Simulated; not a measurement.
# VN/GaN/VN: conductance against the thickness of the layer, part 4 of 6

Wanted: T(E), the conductance and its decay constant for VN/GaN/VN. Both electrodes are VN rock salt(001); the barrier is GaN rock salt(001) (non-polar). In the first transport cell, after relaxation, the nearest pair of electrode and barrier is N–Ga at 2.12 Å, along the normal, at the lower face and N–Ga at 2.12 Å, along the normal, at the upper one. All share a net of side 3.019 Å, which strains the lower electrode by +3.6 % and the barrier by +0.0 %, against typed lattice constants near PBE's. The first steps treat the bulk electrodes alone.

PBE DFT, plane waves, PAW files (the session's first sound run).

So far, transmission at the Fermi level (a spin, zone mean): step 4 (transmission over a wide range of energy) 0.0340. Also channels of the lower lead: step 4 1.85.

The structure was built from a prototype and need not be the compound's stable phase.

## Step 5: Conductance on a fine mesh, atomic planes in the barrier 2, gap between the electrodes 6.5 Å

Level of this step: PBE DFT, plane waves, PAW files; ballistic transmission by layer matching between semi-infinite leads.

System of this step: VN/GaN/VN. The cell holds 52 atoms: 26 N, 24 V and 2 Ga. Its edges and angles: a = 3.019 Å, b = 3.019 Å, c = 64.972 Å, α = 90.0°, β = 90.0°, γ = 90.0°. Regions: left electrode, 24 atoms (12 N and 12 V); barrier, 4 atoms (2 N and 2 Ga); right electrode, 24 atoms (12 N and 12 V). Vacuum lies along c.

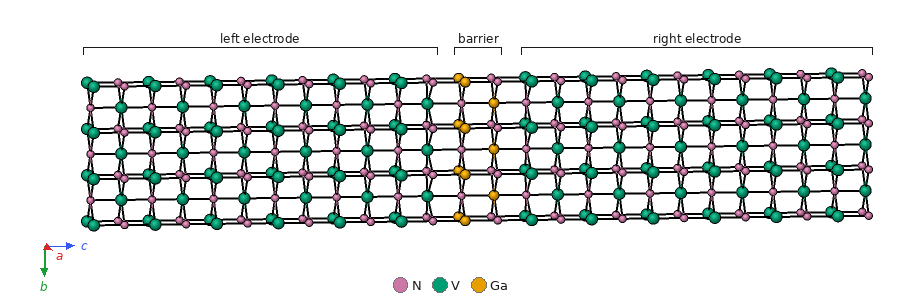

The cell of this step (nitrogen pink, vanadium teal, gallium orange). 1×3×1 cells are drawn. Some periodic images of atoms are drawn too.

The conductance needs T(E) within ten thermal energies of the Fermi level, on steps under 1.5 kT, and a finer mesh (28×28), since the current can rest on few wavevectors.

Contents of input.yaml:

```yaml
crystal:
  lattice:
    - [3.019, 0.0, 0.0]
    - [0.0, 3.019, 0.0]
    - [0.0, 0.0, 64.9716974369]
  atoms:
    - { symbol: "N", position: [0.5, 0.5, 0.1077392199] }
    - { symbol: V, position: [0.0, 0.0, 0.1077392199] }
    - { symbol: "N", position: [0.0, 0.0, 0.1388897172] }
    - { symbol: V, position: [0.5, 0.5, 0.1388897172] }
    - { symbol: "N", position: [0.5, 0.5, 0.1700402146] }
    - { symbol: V, position: [0.0, 0.0, 0.1700402146] }
    - { symbol: "N", position: [0.0, 0.0, 0.2011907119] }
    - { symbol: V, position: [0.5, 0.5, 0.2011907119] }
    - { symbol: "N", position: [0.5, 0.5, 0.2323412092] }
    - { symbol: V, position: [0.0, 0.0, 0.2323412092] }
    - { symbol: "N", position: [0.0, 0.0, 0.2634917065] }
    - { symbol: V, position: [0.5, 0.5, 0.2634917065] }
    - { symbol: "N", position: [0.5, 0.5, 0.2946422038] }
    - { symbol: V, position: [0.0, 0.0, 0.2946422038] }
    - { symbol: "N", position: [0.0, 0.0, 0.3257927011] }
    - { symbol: V, position: [0.5, 0.5, 0.3257927011] }
    - { symbol: "N", position: [0.5, 0.5, 0.3569431984] }
    - { symbol: V, position: [0.0, 0.0, 0.3569431984] }
    - { symbol: "N", position: [0.0, 0.0, 0.3880936957] }
    - { symbol: V, position: [0.5, 0.5, 0.3880936957] }
    - { symbol: "N", position: [0.5, 0.5, 0.419244193] }
    - { symbol: V, position: [0.0, 0.0, 0.419244193] }
    - { symbol: "N", position: [0.0, 0.0, 0.4511693809] }
    - { symbol: V, position: [0.5, 0.5, 0.4487857777] }
    - { symbol: "N", position: [0.5, 0.5, 0.4833120066] }
    - { symbol: Ga, position: [0.0, 0.0, 0.4838145498] }
    - { symbol: "N", position: [0.0, 0.0, 0.5166879579] }
    - { symbol: Ga, position: [0.5, 0.5, 0.5161854424] }
    - { symbol: "N", position: [0.5, 0.5, 0.5488306135] }
    - { symbol: V, position: [0.0, 0.0, 0.5512142392] }
    - { symbol: "N", position: [0.0, 0.0, 0.580755807] }
    - { symbol: V, position: [0.5, 0.5, 0.580755807] }
    - { symbol: "N", position: [0.5, 0.5, 0.6119063043] }
    - { symbol: V, position: [0.0, 0.0, 0.6119063043] }
    - { symbol: "N", position: [0.0, 0.0, 0.6430568016] }
    - { symbol: V, position: [0.5, 0.5, 0.6430568016] }
    - { symbol: "N", position: [0.5, 0.5, 0.6742072989] }
    - { symbol: V, position: [0.0, 0.0, 0.6742072989] }
    - { symbol: "N", position: [0.0, 0.0, 0.7053577962] }
    - { symbol: V, position: [0.5, 0.5, 0.7053577962] }
    - { symbol: "N", position: [0.5, 0.5, 0.7365082935] }
    - { symbol: V, position: [0.0, 0.0, 0.7365082935] }
    - { symbol: "N", position: [0.0, 0.0, 0.7676587908] }
    - { symbol: V, position: [0.5, 0.5, 0.7676587908] }
    - { symbol: "N", position: [0.5, 0.5, 0.7988092881] }
    - { symbol: V, position: [0.0, 0.0, 0.7988092881] }
    - { symbol: "N", position: [0.0, 0.0, 0.8299597854] }
    - { symbol: V, position: [0.5, 0.5, 0.8299597854] }
    - { symbol: "N", position: [0.5, 0.5, 0.8611102828] }
    - { symbol: V, position: [0.0, 0.0, 0.8611102828] }
    - { symbol: "N", position: [0.0, 0.0, 0.8922607801] }
    - { symbol: V, position: [0.5, 0.5, 0.8922607801] }
kpoints:
  mp_grid: { grid: [10, 10, 1] }
scf:
  occupations: { method: fermi_dirac, width: 0.1 }
  max_iter: 150
hamiltonian:
  xc: pbe
output:
  transmission:
    kmesh: [28, 28]
    e_range: [-0.26, 0.27]
    de: 0.0375
    leads: [[10, 12], [40, 42]]
```

Launch:

```console
$ dft run input.yaml --threads 4 --pin off --max-ram 10240MiB --backend cpu --events-out ev --progress --plain --runs-dir out
```

Numbers of over 12 decimals in the logs are rounded to 6 here.

What it wrote:

```text
[...]
Crystal: 52 atoms, lattice volume = 592.176 Å³
Basis set: ecut = 420 eV, 11393 PW (Γ)
Bands: 286, of which v1, the nominal top of the filled ones, is band 234 counted from 1 (233 counted from 0)
Symmetry: 16 space group operations
[...]
k-points: 21 of 100
[...]
SCF iter   1: F=—  HF=-87490.979956 eV  |F-HF|=—  |Δ(HF+E_count)|=         —  Δρ=1.80e-2  dr2=8.82e0  ethr=1.77e-3  ⟨swp⟩=5.8  Hψ=24646  notcnv=0
[...]
SCF iter  10: F=-87490.844759 eV  HF=-87490.844759 eV  |F-HF|=7.36e-8  |Δ(HF+E_count)|=   9.14e-9  Δρ=2.06e-6  dr2=6.41e-8  ethr=2.14e-11  ⟨swp⟩=1.0  Hψ=15824  notcnv=0
SCF 1 converged in 10 iterations: F = -87490.844759 eV  dr2 = 6.41e-8
[...]
transmission: 504 of 5040 steps passed
transmission: 1008 of 5040 steps passed
[...]
transmission: 5040 of 5040 steps passed
SCF converged after 10 iterations
Free energy (F): -87490.844759 eV
[...]
Internal energy: -87489.331765 eV  (E = F + TS)
E sigma→0 (E₀):  -87490.088262 eV
Entropy (-TS):   -1.512994 eV (-29.096 meV/atom)
Fermi energy:    13.260045 eV
[...]
--- Band table (eV; the first three rows and the last of 21) ---
  k-point 0: bands = [... 230 lower, 11.9462, 11.9462, 11.9791, 11.9791, 12.0091, 12.0091, 12.1067, 12.1067, ... 48 higher]
  k-point 1: bands = [... 230 lower, 12.1048, 12.1094, 12.1095, 12.1528, 12.2212, 12.2406, 12.3119, 12.3365, ... 48 higher]
  k-point 2: bands = [... 230 lower, 12.4957, 12.4963, 12.5045, 12.5490, 12.5700, 12.6014, 12.6248, 12.6408, ... 48 higher]
  k-point 20: bands = [... 230 lower, 13.4172, 13.4172, 13.4296, 13.4296, 13.6419, 13.6419, 13.7264, 13.7264, ... 48 higher]
--- Transmission ---
  basis      : 81 plane waves across, 42 finite elements along
  points     : 120, standing for a mesh of 28 x 28
  filling    : by the input's occupations and mesh, since the crystals that have channels conduct as metals do. If one of these is a semiconductor, that mesh has misplaced its level
[...]
filled         : 8.9 meV under the level at which it is neutral
    channels       : 1.915816e0 a spin
    conductance    : 1.6251e15 S/m² at 300 K; may be off by some 0.0 % by where its bands' edges are placed, 2.7 % from the k-mesh, 0.6 % from the distance to neutral
    slowest decay  : 0.0694 /Å at (0.3214, 0.1429)
[...]
filled         : 9.9 meV under the level at which it is neutral
    channels       : 1.915816e0 a spin
[...]
slowest decay  : 0.0684 /Å at (0.3214, 0.1429)
  junction   : crystal 0 to crystal 1, 17.43 to 46.14 Å
    transmission   : 8.931458e-2 a spin
    conductance    : 7.3459e13 S/m² at 300 K (6.1675e13 on every other point, 7.2455e13 on every other energy)
    error estimate : 1.4 % from the energy spacing and 15.6 % from band edges of the leads and from resonances (wavevectors taken as independent; lower de), 15.9 % from the k-mesh, 28.0 % from the steps of its leads' Hamiltonians or their offsets (lay more layers), 0.1 % from the distance to neutral
    resistance     : 1.2997e-2 Ω µm² beyond half of each lead's own
```

Elapsed: 5.5 min, on 4 threads of Arm Neoverse V2, shared host; peak memory 5 GiB.

Numbers from this step:

```
free energy                                         : -87490.8448 eV
Fermi energy                                        : 13.26 eV
transmission at the Fermi level (a spin, zone mean) : 0.08931
channels of the lower lead                          : 1.916
channels of the upper lead                          : 1.916
ballistic conductance of the lower lead             : 1.63e15 S/m²
ballistic conductance of the upper lead             : 1.62e15 S/m²
junction conductance                                : 7.35e13 S/m²
error estimates by source, in the log's order       : 1.4, 15.6, 15.9, 28, 0.1 %
resistance-area product beyond the leads            : 0.01300 Ω um²
```

One spin. The transmission, zone mean by energy, zero at the Fermi level:

```
energy (eV)  transmission, zone mean
     -0.260                   0.0777
     -0.223                   0.0910
     -0.185                   0.0784
     -0.147                   0.0774
     -0.110                   0.0787
     -0.072                   0.0960
     -0.035                   0.0805
      0.003                   0.0893
      0.040                   0.0950
      0.077                   0.0855
      0.115                    0.101
      0.152                   0.0946
      0.190                   0.0831
      0.228                   0.0912
      0.265                    0.116
```

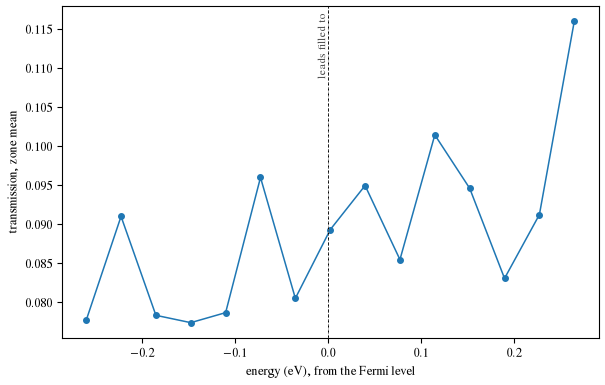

Transmission, zone mean against energy.

One spin. Open channels, zone mean against energy, zero at the Fermi level:

```csv
energy (eV),lower lead,upper lead
-0.260,1.66,1.66
-0.223,1.69,1.68
-0.185,1.77,1.77
-0.147,1.82,1.82
-0.110,1.79,1.79
-0.072,1.84,1.84
-0.035,1.84,1.83
0.003,1.92,1.92
0.040,2.01,2.01
0.077,2.00,1.99
0.115,2.01,2.01
0.152,2.00,2.00
0.190,2.09,2.09
0.228,2.15,2.14
0.265,2.11,2.11
```

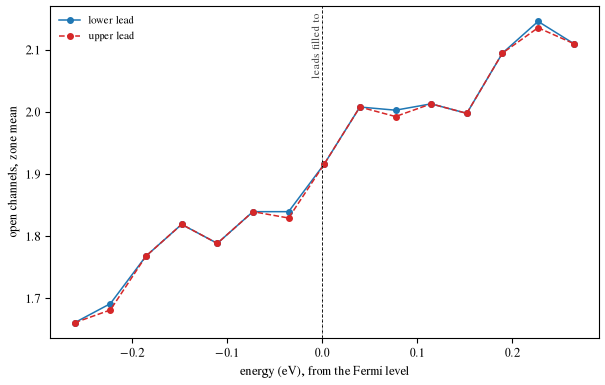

Open channels, zone mean, plotted against energy.

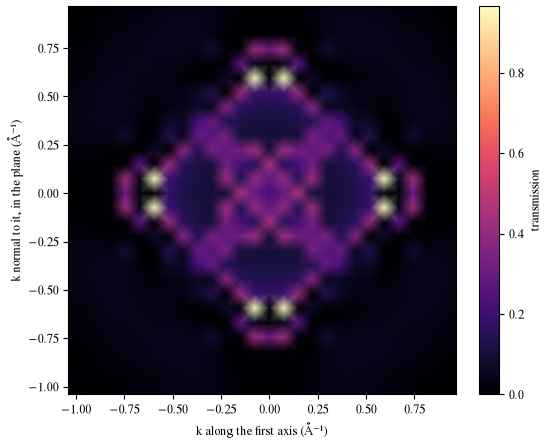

Transmission over k1 and k2. At 0.0025 eV from the Fermi level.

G = 7.3e13 S/m² (1/G = 0.0136 Ω µm²). The largest error estimate is 28 %, from the leads' potential steps. In the worse lead the potential repeats within 4.8 meV, which the program lets pass, though it still puts 28 % of error on the junction's conductance through them. By hand, Landauer's formula with T at one energy: G = (e²/h) ΣT / A = 3.874e-5 S × 0.179 / 9.114 Å² = 7.6e13 S/m², with T summed over both spins. The printed value averages T over the Fermi window and is 0.97 times this.

## Step 6: Conductance on a fine mesh, atomic planes in the barrier 3, gap between the electrodes 8.64 Å

System of this step: VN/GaN/VN. The cell holds 54 atoms: 27 N, 24 V and 3 Ga. Cell: a = 3.019 Å, b = 3.019 Å, c = 67.111 Å, α = 90.0°, β = 90.0°, γ = 90.0°. Regions: left electrode, 24 atoms (12 N and 12 V); barrier, 6 atoms (3 N and 3 Ga); right electrode, 24 atoms (12 N and 12 V). Vacuum lies along c.

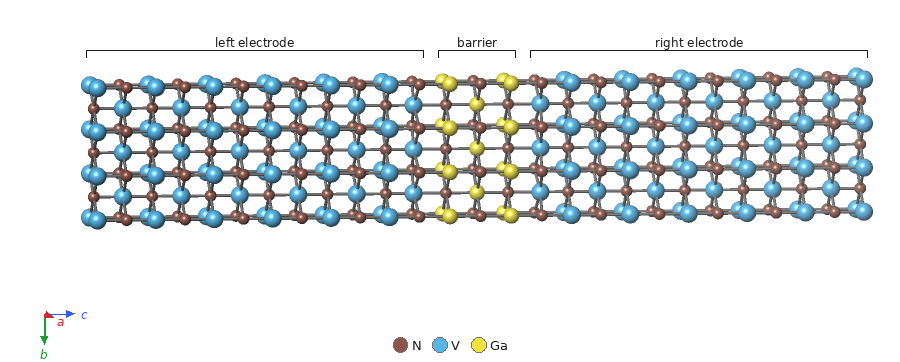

The cell of this step (nitrogen brown, vanadium blue, gallium yellow). 1×3×1 cells are drawn. Some periodic images of atoms are drawn too.

Barrier layers are added or taken out in the middle, and the relaxed faces stay.

Contents of input.yaml:

```yaml
crystal:
  lattice:
    - [3.019, 0.0, 0.0]
    - [0.0, 3.019, 0.0]
    - [0.0, 0.0, 67.1105602541]
  atoms:
    - { symbol: "N", position: [0.5, 0.5, 0.1043054919] }
    - { symbol: V, position: [0.0, 0.0, 0.1043054919] }
    - { symbol: "N", position: [0.0, 0.0, 0.1344632] }
    - { symbol: V, position: [0.5, 0.5, 0.1344632] }
    - { symbol: "N", position: [0.5, 0.5, 0.1646209081] }
    - { symbol: V, position: [0.0, 0.0, 0.1646209081] }
    - { symbol: "N", position: [0.0, 0.0, 0.1947786162] }
    - { symbol: V, position: [0.5, 0.5, 0.1947786162] }
    - { symbol: "N", position: [0.5, 0.5, 0.2249363243] }
    - { symbol: V, position: [0.0, 0.0, 0.2249363243] }
    - { symbol: "N", position: [0.0, 0.0, 0.2550940324] }
    - { symbol: V, position: [0.5, 0.5, 0.2550940324] }
    - { symbol: "N", position: [0.5, 0.5, 0.2852517405] }
    - { symbol: V, position: [0.0, 0.0, 0.2852517405] }
    - { symbol: "N", position: [0.0, 0.0, 0.3154094486] }
    - { symbol: V, position: [0.5, 0.5, 0.3154094486] }
    - { symbol: "N", position: [0.5, 0.5, 0.3455671567] }
    - { symbol: V, position: [0.0, 0.0, 0.3455671567] }
    - { symbol: "N", position: [0.0, 0.0, 0.3757248647] }
    - { symbol: V, position: [0.5, 0.5, 0.3757248647] }
    - { symbol: "N", position: [0.5, 0.5, 0.4058825728] }
    - { symbol: V, position: [0.0, 0.0, 0.4058825728] }
    - { symbol: "N", position: [0.0, 0.0, 0.4367902816] }
    - { symbol: V, position: [0.5, 0.5, 0.4344826456] }
    - { symbol: "N", position: [0.5, 0.5, 0.4679084982] }
    - { symbol: Ga, position: [0.0, 0.0, 0.4683950249] }
    - { symbol: "N", position: [0.0, 0.0, 0.4999545838] }
    - { symbol: Ga, position: [0.5, 0.5, 0.5000454235] }
    - { symbol: "N", position: [0.5, 0.5, 0.5320914674] }
    - { symbol: Ga, position: [0.0, 0.0, 0.5316049675] }
    - { symbol: "N", position: [0.0, 0.0, 0.5632097131] }
    - { symbol: V, position: [0.5, 0.5, 0.5655173709] }
    - { symbol: "N", position: [0.5, 0.5, 0.5941174272] }
    - { symbol: V, position: [0.0, 0.0, 0.5941174272] }
    - { symbol: "N", position: [0.0, 0.0, 0.6242751353] }
    - { symbol: V, position: [0.5, 0.5, 0.6242751353] }
    - { symbol: "N", position: [0.5, 0.5, 0.6544328433] }
    - { symbol: V, position: [0.0, 0.0, 0.6544328433] }
    - { symbol: "N", position: [0.0, 0.0, 0.6845905514] }
    - { symbol: V, position: [0.5, 0.5, 0.6845905514] }
    - { symbol: "N", position: [0.5, 0.5, 0.7147482595] }
    - { symbol: V, position: [0.0, 0.0, 0.7147482595] }
    - { symbol: "N", position: [0.0, 0.0, 0.7449059676] }
    - { symbol: V, position: [0.5, 0.5, 0.7449059676] }
    - { symbol: "N", position: [0.5, 0.5, 0.7750636757] }
    - { symbol: V, position: [0.0, 0.0, 0.7750636757] }
    - { symbol: "N", position: [0.0, 0.0, 0.8052213838] }
    - { symbol: V, position: [0.5, 0.5, 0.8052213838] }
    - { symbol: "N", position: [0.5, 0.5, 0.8353790919] }
    - { symbol: V, position: [0.0, 0.0, 0.8353790919] }
    - { symbol: "N", position: [0.0, 0.0, 0.8655368] }
    - { symbol: V, position: [0.5, 0.5, 0.8655368] }
    - { symbol: "N", position: [0.5, 0.5, 0.8956945081] }
    - { symbol: V, position: [0.0, 0.0, 0.8956945081] }
kpoints:
  mp_grid: { grid: [10, 10, 1] }
scf:
  occupations: { method: fermi_dirac, width: 0.1 }
  max_iter: 150
hamiltonian:
  xc: pbe
output:
  transmission:
    kmesh: [28, 28]
    e_range: [-0.26, 0.27]
    de: 0.0375
    leads: [[10, 12], [42, 44]]
```

What it wrote:

```text
[...]
Crystal: 54 atoms, lattice volume = 611.670 Å³
Basis set: ecut = 420 eV, 11745 PW (Γ)
Bands: 297, of which v1, the nominal top of the filled ones, is band 243 counted from 1 (242 counted from 0)
Symmetry: 8 space group operations
[...]
k-points: 21 of 100
[...]
SCF iter   1: F=—  HF=-91657.976883 eV  |F-HF|=—  |Δ(HF+E_count)|=         —  Δρ=1.82e-2  dr2=1.53e1  ethr=1.77e-3  ⟨swp⟩=5.7  Hψ=24828  notcnv=0
[...]
SCF iter  10: F=-91657.807100 eV  HF=-91657.807100 eV  |F-HF|=1.85e-8  |Δ(HF+E_count)|=   1.21e-8  Δρ=1.40e-6  dr2=1.86e-8  ethr=2.06e-11  ⟨swp⟩=5.6  Hψ=19288  notcnv=0
SCF 1 converged in 10 iterations: F = -91657.807100 eV  dr2 = 1.86e-8
[...]
transmission: 528 of 5280 steps passed
transmission: 1056 of 5280 steps passed
[...]
transmission: 5280 of 5280 steps passed
SCF converged after 10 iterations
Free energy (F): -91657.807100 eV
[...]
Internal energy: -91656.290929 eV  (E = F + TS)
E sigma→0 (E₀):  -91657.049014 eV
Entropy (-TS):   -1.516171 eV (-28.077 meV/atom)
Fermi energy:    13.277998 eV
[...]
--- Band table (eV; the first three rows and the last of 21) ---
  k-point 0: bands = [... 239 lower, 11.9762, 11.9762, 11.9908, 11.9908, 12.0272, 12.0272, 12.1248, 12.1248, ... 50 higher]
  k-point 1: bands = [... 239 lower, 12.1273, 12.1274, 12.1351, 12.1665, 12.2469, 12.2541, 12.3246, 12.3581, ... 50 higher]
  k-point 2: bands = [... 239 lower, 12.5143, 12.5143, 12.5529, 12.5631, 12.6023, 12.6064, 12.6497, 12.6543, ... 50 higher]
  k-point 20: bands = [... 239 lower, 13.3653, 13.4396, 13.4396, 13.4433, 13.4433, 13.6933, 13.6994, 13.7270, ... 50 higher]
--- Transmission ---
  basis      : 81 plane waves across, 44 finite elements along
  points     : 120, standing for a mesh of 28 x 28
[...]
filled         : 9.7 meV under the level at which it is neutral
    channels       : 1.915816e0 a spin
[...]
slowest decay  : 0.0683 /Å at (0.3214, 0.1429)
[...]
filled         : 9.0 meV under the level at which it is neutral
    channels       : 1.915816e0 a spin
[...]
slowest decay  : 0.0693 /Å at (0.3214, 0.1429)
  junction   : crystal 0 to crystal 1, 17.43 to 48.28 Å
    transmission   : 3.490905e-2 a spin
[...]
resistance     : 3.2295e-2 Ω µm² beyond half of each lead's own
```

Elapsed: 7.7 min, on 4 threads; peak memory 5.1 GiB.

Numbers from this step:

| Quantity | Value |
| --- | --- |
| free energy | -91657.8071 eV |
| Fermi energy | 13.28 eV |
| transmission at the Fermi level (a spin, zone mean) | 0.03491 |
| potential step in the lower lead | 4.7 meV |
| ballistic conductance of the lower lead | 1.62e15 S/m² |
| potential step in the upper lead | 4.7 meV |
| junction conductance | 3.04e13 S/m² |
| error estimates by source, in the log's order | 9.3, 37.3, 17.8, 12, 0.6 % |
| resistance-area product beyond the leads | 0.03229 Ω um² |

One spin. Table of transmission, zone mean by energy, zero at the Fermi level:

```csv
energy (eV),"transmission, zone mean"
-0.260,0.0178
-0.223,0.0262
-0.185,0.0252
-0.147,0.0276
-0.110,0.0235
-0.072,0.0302
-0.035,0.0341
0.003,0.0349
0.040,0.0389
0.077,0.0320
0.115,0.0424
0.152,0.0542
0.190,0.0455
0.228,0.0500
0.265,0.0601
```

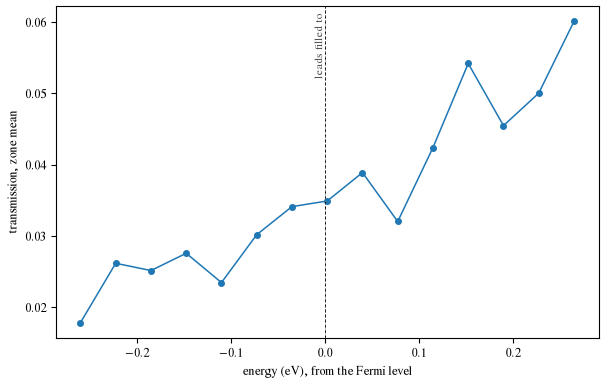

Transmission, zone mean against energy.

One spin. Table of open channels, zone mean by energy, zero at the Fermi level:

| energy (eV) | lower lead | upper lead |
| --- | --- | --- |
| -0.260 | 1.66 | 1.66 |
| -0.223 | 1.68 | 1.69 |
| -0.185 | 1.77 | 1.77 |
| -0.147 | 1.82 | 1.82 |
| -0.110 | 1.79 | 1.79 |
| -0.072 | 1.84 | 1.84 |
| -0.035 | 1.83 | 1.84 |
| 0.003 | 1.92 | 1.92 |
| 0.040 | 2.01 | 2.01 |
| 0.077 | 2.00 | 2.00 |
| 0.115 | 2.01 | 2.01 |
| 0.152 | 2.00 | 2.00 |
| 0.190 | 2.09 | 2.09 |
| 0.228 | 2.15 | 2.14 |
| 0.265 | 2.11 | 2.11 |

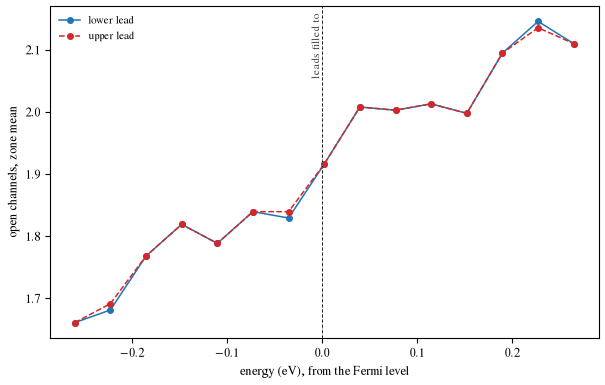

Open channels, zone mean against energy.

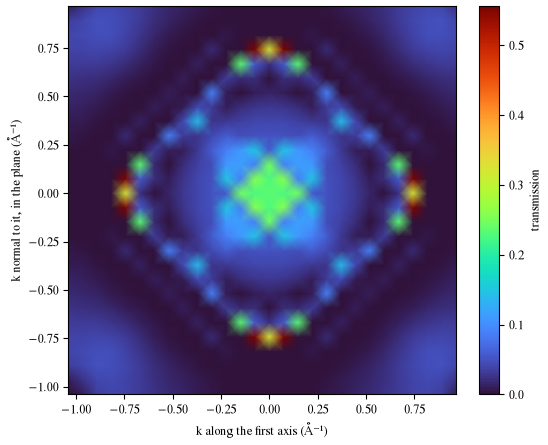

Transmission over k1 and k2. At 0.0025 eV from the Fermi level.

G = 3.0e13 S/m² (1/G = 0.0329 Ω µm²), 0.41 times the step before of this kind. Apart from band edges and resonances, the largest error estimate is 18 %, from the mesh across the current. For edges and narrow resonances that could lie between the energies solved the program puts 37 %, while dropping every other energy moves G by 9.3 %. In the worse lead the potential repeats within 4.7 meV, which the program lets pass, though it still puts 12 % of error on the junction's conductance through them.

[end of part 4 of 6]

[Logs are printed without paths, hosts, clocks, repeated set-up lines and the standing remarks that a program may print on its own settings, such as how far it seeks lower states.]

[Hosts, paths, dates, database ids (printed as entryN), source tags and the programs' standing remarks are cut or masked in the printed files.]
